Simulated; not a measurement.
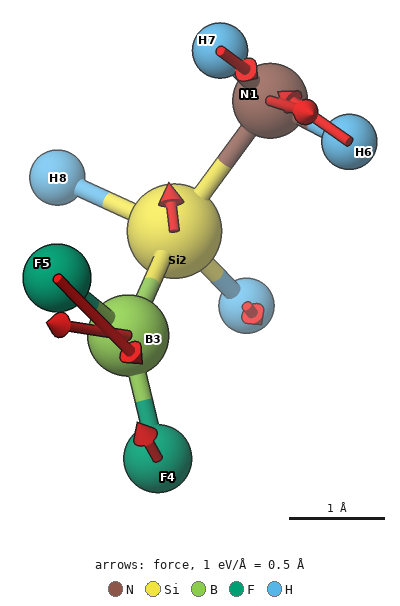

Starting geometry of BSiNH$_{4}$F$_{2}$ (coarse preliminary run) with the computed forces as red arrows. The picture is a ball-and-stick view, seen from a free direction.

The start comes from a force field.

Theory: RKS PBE-D4/def2-SVP. (force threshold 0.03 eV/Å; at most 200 steps)

Q: What follows when this structure is relaxed?

A: It isn't relaxed: the largest force vector, on an F atom, is 3.35 eV/Å. The final displacements have little in common with the starting forces (cosine between the two patterns 0.29). After 25 accepted moves (29 points after the start) the energy has fallen by 0.548 eV. Largest force component: 2.7 eV/Å at the start, 0.015 eV/Å at the end. The line search rejected the trial steps at points 9, 19, 22, 24 of the run, counted from 0. The forces were under the threshold at step 21 (counted from 0), but the run went on from there. The atom that moves furthest after the best rigid fit is an F atom (1.01 Å). Largest moves by element: F 1.01 Å, H 0.39 Å, B 0.14 Å, N 0.13 Å, Si 0.11 Å. Some distances before and after: B–F 1.451 → 1.336 Å, B–Si 1.967 → 2.048 Å, H–N 1.103 → 1.025 Å, H–N 1.077 → 1.025 Å. Bond angles that change, for instance: Si–N–H 105.3° → 116.4°, Si–N–H 107.0° → 116.7°, H–N–H 102.0° → 108.7°. Among other motions, groups turn about B–Si by about 55°. The run took 18 s on 2 threads of AMD EPYC 9R45 96-Core, with other jobs on the host.
